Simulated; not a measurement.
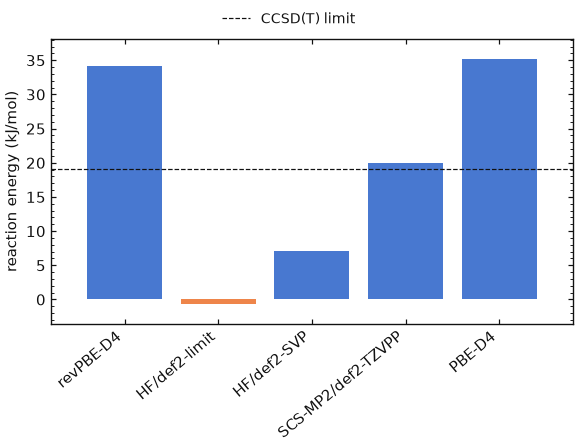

Electronic reaction energy of CH₃BClF (BC(F)Cl) + GeH₄O ([OH][GeH3]) → BGeH₅O ([BH2][GeH2][OH]) + CH₂ClF (FCCl) (SMILES in brackets) at several levels (functionals in def2-TZVPP unless a basis is named), isolated molecules at PBE0-D4 triple-zeta geometries, minima by their frequencies, no zero-point or thermal terms. The line is frozen-core CCSD(T) at the basis limit (MP2 extrapolated from triple and quadruple zeta, plus CCSD(T) less MP2 in a smaller set). The distance of HF/def2-SVP and SCS-MP2/def2-TZVPP to the limit includes basis error.

> What range do the values span, the line included?

From −0.7 kJ/mol (HF/def2-limit) to 35.3 kJ/mol (PBE-D4).

> Give the values.

| level | kJ/mol | less CCSD(T) limit |
| --- | --- | --- |
| revPBE-D4 | 34.2 | 15.0 |
| HF/def2-limit | −0.7 | −19.8 |
| HF/def2-SVP | 7.2 | −11.9 |
| SCS-MP2/def2-TZVPP | 20.0 | 0.9 |
| PBE-D4 | 35.3 | 16.1 |
| CCSD(T) limit | 19.1 | 0.0 |

Note: no scalar relativity up to krypton; outer-core shells are correlated without core-valence functions, which makes the correlated values less sure.
